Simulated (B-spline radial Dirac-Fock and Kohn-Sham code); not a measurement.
Astatine (Z = 85). The calculation used a Dirac–Hartree–Slater potential of the neutral atom, no hole, surface-current nucleus (a radial B-spline solver).

What should this plot look like? Internal conversion coefficients by shell for magnetic multipoles at a transition energy of 20.1 keV (K and L shells).

The shells shown sum to 203 (M1), 40800 (M2), 9.52 × 10⁶ (M3), 7.24 × 10⁸ (M4), 2.00 × 10¹⁰ (M5). The largest bar is L1 for M1, L1 for M2, L3 for M3, L3 for M4, L3 for M5. The K shell is closed at this energy.

The result:

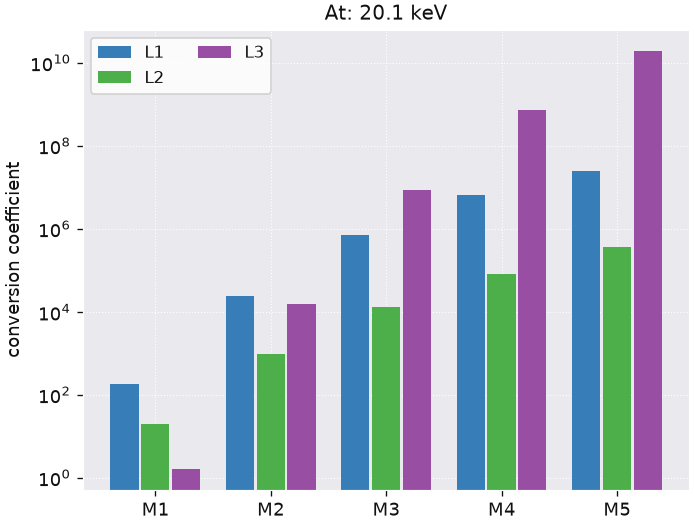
